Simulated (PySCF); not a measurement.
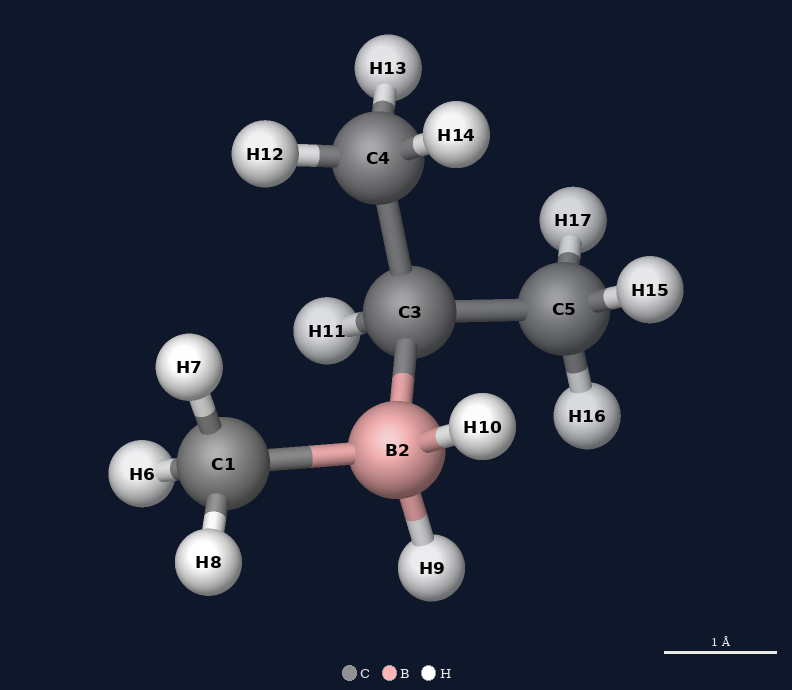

Charge −1, singlet. The geometry was computed by an optimisation with GFN2-xTB. No frequency run is at hand to confirm it as a minimum.

List the bonds and their lengths.

```csv
bond,length (Å),order
C1–B2,1.650,single
C1–H6,1.095,single
C1–H7,1.094,single
C1–H8,1.095,single
B2–C3,1.665,single
B2–H9,1.226,single
B2–H10,1.225,single
C3–C4,1.528,single
C3–C5,1.528,single
C3–H11,1.102,single
C4–H12,1.088,single
C4–H13,1.100,single
C4–H14,1.090,single
C5–H15,1.090,single
C5–H16,1.089,single
C5–H17,1.099,single
```

Time and hardware: the TDDFT wB97X-D/def2-SVPD run behind this (17 atoms in its input) took 27 s of wall time on one thread (processor not recorded).
